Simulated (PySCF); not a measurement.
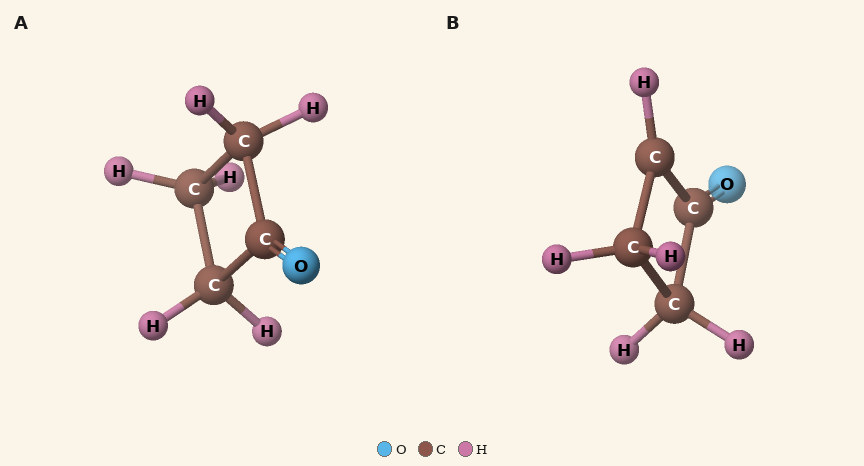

Two related species, optimised with PBE0-D3(BJ)/def2-SVP; properties computed with PySCF 2.14.0. A: charge +1, doublet. B: charge 0, doublet.

Question. Identify both.

Answer. A is C4H6O(+) ([O+]=C1CCC1), B is C4H5O (O=C1[CH]CC1).

Compare them. With UKS B3LYP, IGLO-III on C O, pcH-1 on H, non-relativistic: isotropic g value. With PBE0-D3(BJ)/def2-SVP: mean O–C length (Å).

| quantity | A | B |
| --- | --- | --- |
| isotropic g value | 2.00261 | 2.00458 |
| mean O–C length (Å) | 1.163 | 1.210 |

Each is one conformer, and no frequency run is at hand to confirm it as a minimum.

Timing: 4 timed runs behind this (inputs of 10 to 11 atoms) needed 33 to 47 s of wall time each, on one thread (processor not recorded).
